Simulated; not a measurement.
# Vibrational modes of InSe

A single layer of InSe with a hexagonal cell, 5.3 Å from its lowest to its highest nuclei, with a = 3.996 Å in the plane. Drawn are three of the zone-centre modes. The arrows give direction and relative size of each atom's displacement. Modes computed with PBEsol by linear response (a plane-wave cutoff of 420 eV and 9 × 9 × 1 k-points).

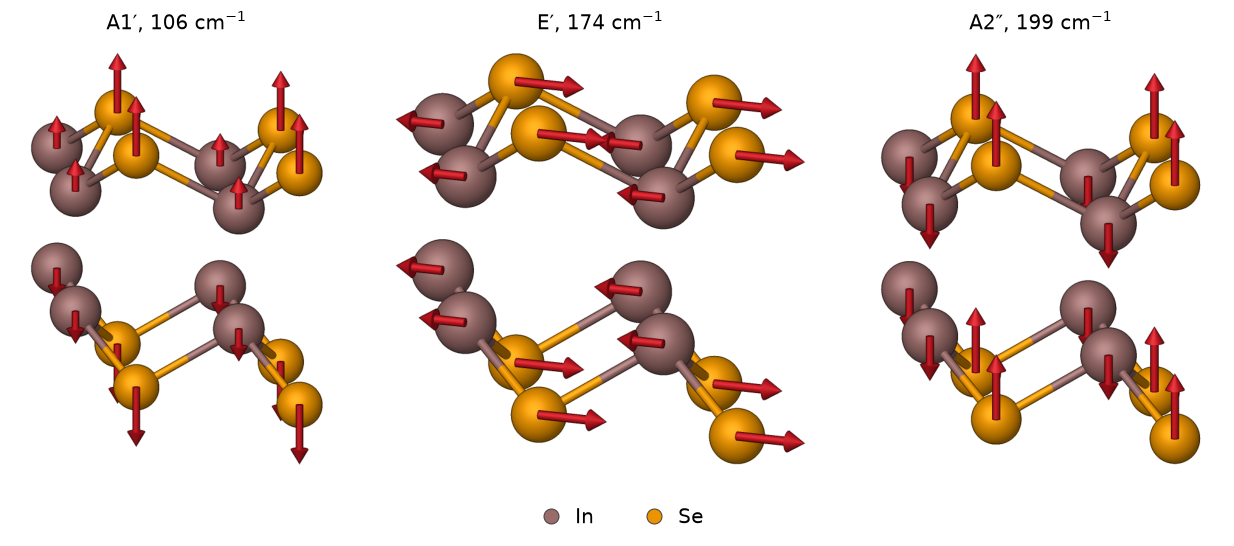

- The A1′ mode at 106 cm⁻¹: Se has 70 % of the kinetic energy.
- The E′ mode at 174 cm⁻¹ is twofold, so the motion can also point elsewhere; in it Se has 59 % of the kinetic energy.
- The A2″ mode at 199 cm⁻¹: Se has 59 % of the kinetic energy.

Measured cost: 2.1 min on 4 threads of Arm Neoverse V1, shared host (DFPT phonons, PBEsol, InSe, 4 atoms, k-mesh 9×9×1, cutoff 420 eV).
